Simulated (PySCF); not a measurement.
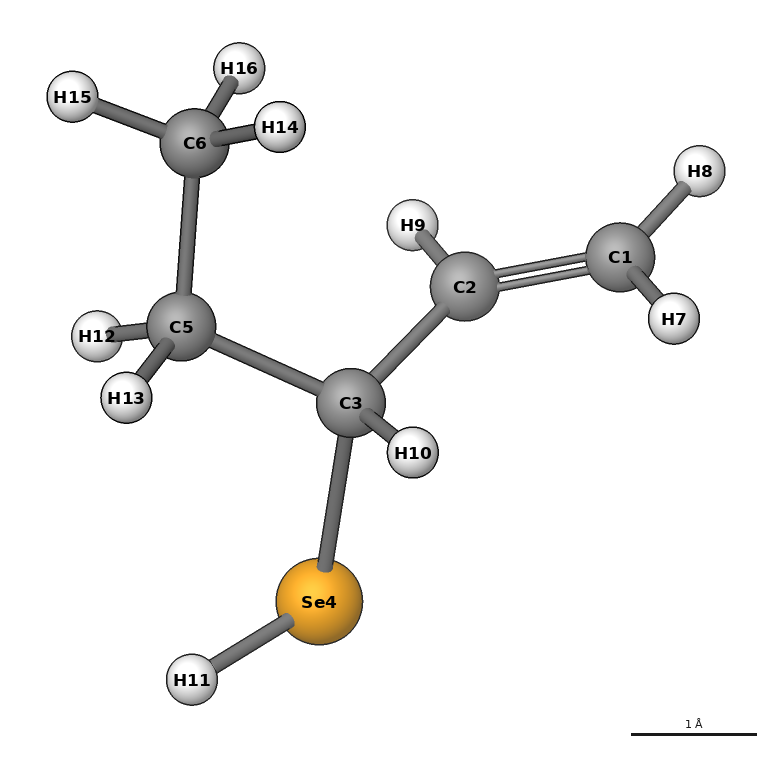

The view is orthographic, and the bar gives the scale. Geometry: an image of a reaction path computed with GFN2-xTB, not a minimum.

Reconstruct the coordinates (Å) as seen: x to the right, y up, z towards the viewer, origin at the mean of the atomic positions.

```xyz
16
C5H10Se
C    2.30   0.39  -0.37
C    1.05   0.15  -0.75
C    0.14  -0.78  -0.04
Se  -0.11  -2.37  -1.26
C   -1.22  -0.17   0.31
C   -1.11   1.30   0.71
H    2.73  -0.10   0.49
H    2.93   1.08  -0.90
H    0.63   0.65  -1.62
H    0.63  -1.18   0.85
H   -1.13  -3.00  -0.45
H   -1.89  -0.25  -0.55
H   -1.66  -0.74   1.13
H   -0.43   1.43   1.55
H   -2.09   1.67   1.01
H   -0.76   1.90  -0.12
```

Cost: the PBE0/pcSseg-1 NMR shielding run behind this (16 atoms in its input) needed 19 s on one thread of Intel Xeon Platinum 8581C, with a peak memory of 0.91 GiB. The host was shared with other jobs.
